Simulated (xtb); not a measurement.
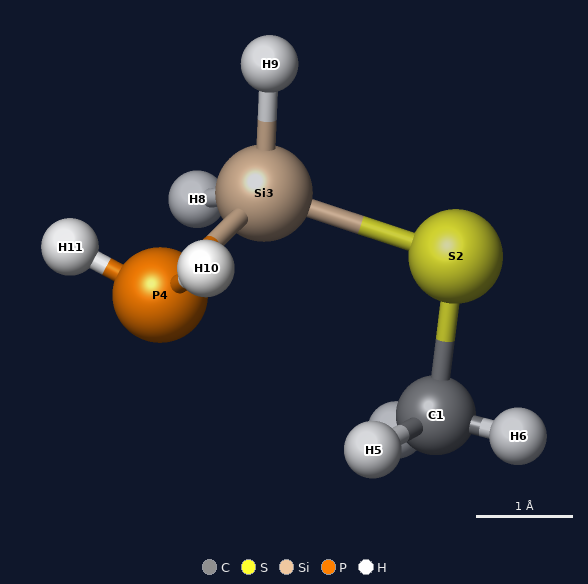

The structure as given in the input (ball-and-stick view, seen at a tilt; atoms are numbered from 1 in the order of the input).

**Calculation of the molecule and its ions of CH$_{7}$PSSi (part 1 of 2)**

The run: calculation of the molecule and its ions of CH$_{7}$PSSi, SMILES CS[SiH2]P. Method and program: GFN1-xTB (xtb 6.7.1).

The run did not end well.

## The program's output
```
* xtb version 6.7.1
   ID    Z sym.   atoms
    1    6 C      1
    2   16 S      2
    3   14 Si     3
    4   15 P      4
    5    1 H      5-11

           -------------------------------------------------
          |                Calculation Setup                |
           -------------------------------------------------

          program call               : xtb input.xyz --vipea --cma --pop -I xtb.inp --gfn2 -P 1
          coordinate file            : input.xyz
          omp threads                :                     1

           -------------------------------------------------
          |                 G F N 1 - x T B                 |
           -------------------------------------------------

      * Hamiltonian:
        H0-scaling (s, p, d)           1.850000    2.250000    2.000000
        zeta-weighting                 0.000000
      * Dispersion:
        s8                             2.400000
        a1                             0.630000
        a2                             5.000000
        s9                             0.000000
      * Repulsion:
        kExp                           1.500000
        rExp                           1.000000
      * Coulomb:
        alpha                          2.000000
        third order                    atomic
        anisotropic                    false
      * Halogen bond correction:
        rad-scale                      1.300000
        damping                        0.440000

          ...................................................
          :                      SETUP                      :
          :.................................................:
          :  # basis functions                  48          :
          :  # atomic orbitals                  45          :
          :  # shells                           25          :
          :  # electrons                        26          :
          :  # halogen bonds                     0          :
          :  max. iterations                   250          :
          :  Hamiltonian                  GFN1-xTB          :
          :  restarted?                      false          :
          :  GBSA solvation                  false          :
          :  PC potential                    false          :
          :  electronic temp.          300.0000000     K    :
          :  accuracy                    1.0000000          :
          :  -> integral cutoff          0.2500000E+02      :
          :  -> integral neglect         0.1000000E-07      :
          :  -> SCF convergence          0.1000000E-05 Eh   :
          :  -> wf. convergence          0.2000000E-04 e    :
          :  Broyden damping             0.4000000          :
          :  net charge                          0          :
          :  unpaired electrons                  0          :
          ...................................................

 iter      E             dE          RMSdq      gap      omega  full diag
   1    -14.2234124 -0.142234E+02  0.600E+00    4.75       0.0  T
   2    -14.2592906 -0.358781E-01  0.368E+00    5.25       1.0  T
   3    -14.2474814  0.118091E-01  0.143E+00    4.48       1.0  T
   4    -14.2667811 -0.192996E-01  0.235E-01    4.98       1.0  T
   5    -14.2671125 -0.331425E-03  0.488E-02    4.93       1.0  T
   6    -14.2671526 -0.400589E-04  0.770E-03    4.96       3.9  T
   7    -14.2671530 -0.492243E-06  0.315E-03    4.96       9.6  T
   8    -14.2671531 -0.407179E-07  0.171E-03    4.96      17.6  T
   9    -14.2671531 -0.199353E-07  0.295E-04    4.96     102.1  T
  10    -14.2671531 -0.631987E-09  0.803E-05    4.96     375.6  T
  11    -14.2671531 -0.386216E-10  0.752E-06    4.96    4011.6  T

   *** convergence criteria satisfied after 11 iterations ***

         #    Occupation            Energy/Eh            Energy/eV
      -------------------------------------------------------------
         1        2.0000           -0.8571529             -23.3243
       ...           ...                  ...                  ...
         7        2.0000           -0.5152217             -14.0199
         8        2.0000           -0.4920549             -13.3895
         9        2.0000           -0.4592679             -12.4973
        10        2.0000           -0.4503449             -12.2545
        11        2.0000           -0.4263992             -11.6029
        12        2.0000           -0.4056789             -11.0391
        13        2.0000           -0.3767600             -10.2522 (HOMO)
        14                         -0.1946375              -5.2964 (LUMO)
        15                         -0.1813849              -4.9357
        16                         -0.1633460              -4.4449
        17                         -0.1405963              -3.8258
        18                         -0.1158558              -3.1526
       ...                                ...                  ...
        45                          3.9656309             107.9103
      -------------------------------------------------------------
                  HL-Gap            0.1821225 Eh            4.9558 eV
             Fermi-level           -0.2856987 Eh           -7.7743 eV

 SCC (total)                   0 d,  0 h,  0 min,  0.018 sec
 SCC setup                      ...        0 min,  0.000 sec (  0.619%)
 Dispersion                     ...        0 min,  0.000 sec (  0.249%)
 classical contributions        ...        0 min,  0.000 sec (  0.109%)
 integral evaluation            ...        0 min,  0.004 sec ( 22.881%)
 iterations                     ...        0 min,  0.005 sec ( 29.613%)
 molecular gradient             ...        0 min,  0.008 sec ( 45.323%)
 printout                       ...        0 min,  0.000 sec (  1.120%)

         :::::::::::::::::::::::::::::::::::::::::::::::::::::
         ::                     SUMMARY                     ::
         :::::::::::::::::::::::::::::::::::::::::::::::::::::
         :: total energy             -13.949305618239 Eh    ::
         :: gradient norm              0.635779504052 Eh/a0 ::
         :: HOMO-LUMO gap              4.955804752991 eV    ::
         ::.................................................::
         :: SCC energy               -14.267153109081 Eh    ::
         :: -> electrostatic           0.005460907919 Eh    ::
         :: repulsion energy           0.322670152182 Eh    ::
         :: dispersion energy         -0.004822661340 Eh    ::
         :: halogen bond corr.         0.000000000000 Eh    ::
         :: add. restraining           0.000000000000 Eh    ::
         :: total charge               0.000000000000 e     ::
         :::::::::::::::::::::::::::::::::::::::::::::::::::::

           -------------------------------------------------
          |        vertical delta SCC IP calculation        |
           -------------------------------------------------

 iter      E             dE          RMSdq      gap      omega  full diag
   1    -13.6974387 -0.136974E+02  0.204E+00    4.96       0.0  T
   2    -13.5397254  0.157713E+00  0.316E+00    4.36       1.0  T
   3    -13.7505207 -0.210795E+00  0.130E+00    5.36       1.0  T
   4    -13.7720829 -0.215622E-01  0.565E-01    5.44       1.0  T
   5    -13.7719032  0.179683E-03  0.387E-01    5.49       1.0  T
   6    -13.7730865 -0.118331E-02  0.132E-01    5.47       1.0  T
   7    -13.7730926 -0.615956E-05  0.120E-01    5.47       1.0  T
   8    -13.7732387 -0.146086E-03  0.877E-02    5.47       1.0  T
   9    -13.7734166 -0.177843E-03  0.132E-02    5.47       2.3  T
  10    -13.7734203 -0.376806E-05  0.113E-03    5.47      26.6  T
  11    -13.7734204 -0.134119E-07  0.948E-04    5.47      31.8  T
  12    -13.7734204 -0.170583E-07  0.294E-04    5.47     102.4  T
  13    -13.7734204 -0.180099E-08  0.205E-05    5.47    1474.0  T
  14    -13.7734204 -0.890488E-11  0.530E-06    5.47    5692.6  T
     SCC iter.                  ...        0 min,  0.006 sec
     gradient                   ...        0 min,  0.008 sec
------------------------------------------------------------------------
empirical IP shift (eV):    4.8455
delta SCC IP (eV):    8.5896
------------------------------------------------------------------------
           -------------------------------------------------
          |        vertical delta SCC EA calculation        |
           -------------------------------------------------

 iter      E             dE          RMSdq      gap      omega  full diag
   1    -14.2514389 -0.142514E+02  0.226E+00    0.15       0.0  T
   2    -14.3011588 -0.497200E-01  0.170E+00    0.64       1.0  T
   3    -14.3528290 -0.516701E-01  0.135E+00    0.23       1.0  T
   4    -14.3554573 -0.262828E-02  0.102E+00    0.31       1.0  T
   5    -14.3506480  0.480926E-02  0.931E-01    0.24       1.0  T
   6    -14.3584365 -0.778855E-02  0.606E-01    0.27       1.0  T
   7    -14.3589823 -0.545768E-03  0.446E-01    0.27       1.0  T
   8    -14.3622738 -0.329147E-02  0.339E-01    0.29       1.0  T
   9    -14.3622256  0.482092E-04  0.337E-01    0.29       1.0  T
  10    -14.3594145  0.281105E-02  0.537E-01    0.27       1.0  T
  11    -14.3635197 -0.410516E-02  0.392E-01    0.30       1.0  T
  12    -15.7564535 -0.139293E+01  0.508E+00    0.35       1.0  T
  13    -15.6945019  0.619515E-01  0.499E+00    0.35       1.0  T
  14    -20.1578297 -0.446333E+01  0.909E+00    0.68       1.0  T
  15    -14.6115642  0.554627E+01  0.251E+00    0.32       1.0  T
  16    -15.5595077 -0.947944E+00  0.481E+00    0.33       1.0  T
  17    -15.2437248  0.315783E+00  0.425E+00    0.32       1.0  T
  18    -16.7392352 -0.149551E+01  0.638E+00    0.42       1.0  T
  19    -14.4322679  0.230697E+01  0.151E+00    0.33       1.0  T
  20    -14.8831182 -0.450850E+00  0.345E+00    0.31       1.0  T
  21    -15.1406265 -0.257508E+00  0.407E+00    0.31       1.0  T
  22    -15.0628728  0.777537E-01  0.390E+00    0.31       1.0  T
  23    -15.1626279 -0.997551E-01  0.412E+00    0.31       1.0  T
  24    -15.1277221  0.349058E-01  0.404E+00    0.31       1.0  T
  25    -15.1845722 -0.568501E-01  0.417E+00    0.31       1.0  T
  26    -14.9236039  0.260968E+00  0.358E+00    0.30       1.0  T
  27    -14.9072323  0.163716E-01  0.355E+00    0.30       1.0  T
  28    -14.4569942  0.450238E+00  0.188E+00    0.30       1.0  T
  29    -14.5412133 -0.842192E-01  0.233E+00    0.30       1.0  T
  30    -14.4217553  0.119458E+00  0.157E+00    0.31       1.0  T
  31    -14.4381087 -0.163534E-01  0.168E+00    0.31       1.0  T
  32    -14.3921316  0.459771E-01  0.122E+00    0.31       1.0  T
  33    -14.3751643  0.169673E-01  0.936E-01    0.31       1.0  T
  34    -14.3624847  0.126796E-01  0.613E-01    0.30       1.0  T
  35    -14.3588818  0.360288E-02  0.573E-01    0.29       1.0  T
  36    -14.3591619 -0.280058E-03  0.554E-01    0.30       1.0  T
  37    -14.3592244 -0.625129E-04  0.553E-01    0.30       1.0  T
  38    -14.3542352  0.498920E-02  0.119E+00    0.26       1.0  T
  39    -14.3570985 -0.286330E-02  0.822E-01    0.28       1.0  T
  40    -14.3541897  0.290884E-02  0.119E+00    0.26       1.0  T
  41    -14.3553724 -0.118275E-02  0.104E+00    0.27       1.0  T
  42    -14.3532836  0.208886E-02  0.128E+00    0.26       1.0  T
  43    -14.3534959 -0.212294E-03  0.125E+00    0.26       1.0  T
  44    -14.3520597  0.143613E-02  0.139E+00    0.26       1.0  T
  45    -14.3516356  0.424116E-03  0.142E+00    0.25       1.0  T
  46    -14.3523097 -0.674111E-03  0.136E+00    0.26       1.0  T
  47    -14.3530636 -0.753897E-03  0.130E+00    0.26       1.0  T
  48    -14.3544268 -0.136320E-02  0.117E+00    0.26       1.0  T
  49    -14.3555929 -0.116612E-02  0.105E+00    0.26       1.0  T
  50    -14.3566956 -0.110262E-02  0.926E-01    0.27       1.0  T
  51    -14.3575404 -0.844884E-03  0.823E-01    0.27       1.0  T
  52    -14.3581593 -0.618835E-03  0.740E-01    0.27       1.0  T
  53    -14.3586108 -0.451552E-03  0.673E-01    0.27       1.0  T
  54    -14.3589554 -0.344537E-03  0.618E-01    0.27       1.0  T
  55    -14.3592258 -0.270465E-03  0.571E-01    0.28       1.0  T
  56    -14.3594374 -0.211592E-03  0.532E-01    0.28       1.0  T
  57    -14.3596075 -0.170048E-03  0.497E-01    0.28       1.0  T
  58    -14.3597622 -0.154716E-03  0.465E-01    0.28       1.0  T
  59    -14.3599314 -0.169244E-03  0.429E-01    0.28       1.0  T
  60    -14.3601391 -0.207629E-03  0.390E-01    0.28       1.0  T
  61    -14.3604029 -0.263886E-03  0.350E-01    0.28       1.0  T
  62    -14.3607609 -0.357962E-03  0.320E-01    0.29       1.0  T
  63    -14.3613553 -0.594439E-03  0.315E-01    0.29       1.0  T
  64    -14.3620487 -0.693383E-03  0.338E-01    0.29       1.0  T
  65    -14.3622104 -0.161710E-03  0.345E-01    0.29       1.0  T
  66    -14.3621061  0.104362E-03  0.340E-01    0.29       1.0  T
  67    -14.3618406  0.265499E-03  0.329E-01    0.29       1.0  T
  68    -14.3614592  0.381339E-03  0.316E-01    0.29       1.0  T
  69    -14.3609546  0.504639E-03  0.312E-01    0.29       1.0  T
  70    -14.3607726  0.182002E-03  0.318E-01    0.29       1.0  T
  71    -14.3609336 -0.161016E-03  0.313E-01    0.29       1.0  T
  72    -14.3613385 -0.404920E-03  0.312E-01    0.29       1.0  T
```

The xtb run behind this (11 atoms in its input) lasted 0.51 s of wall time on one thread of Intel Xeon Platinum 8259CL (Skylake/Cascade Lake). Launch command: `xtb input.xyz --vipea --cma --pop -I xtb.inp --gfn2 -P 1 | tee xtb.out`. The host was shared, so the time is rough.
